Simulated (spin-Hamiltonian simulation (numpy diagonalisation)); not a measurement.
# EPR of low-spin Co²⁺ as the crystal turns

Each point is a computed resonance of low-spin Co²⁺ at 94 GHz for one direction of the field in the zx plane; larger points absorb more strongly. Spin S = 1/2; g⊥ = 2.2851 and g∥ = 2.0377; A(⁵⁹Co) = 52.8, 71.1 and 280 MHz along x, y and z.

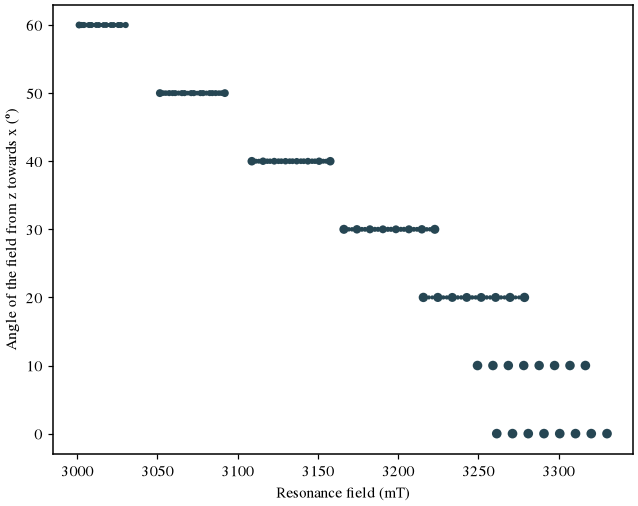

The ⁵⁹Co nucleus, with spin 7/2, splits the resonance into eight; weaker points in between are transitions in which the nuclear spin turns as well. With the field along z the lines run from 3261.5 to 3330.2 mT, so |A| = g μ_B ΔB/h = 280 MHz for a mean step of 9.82 mT.
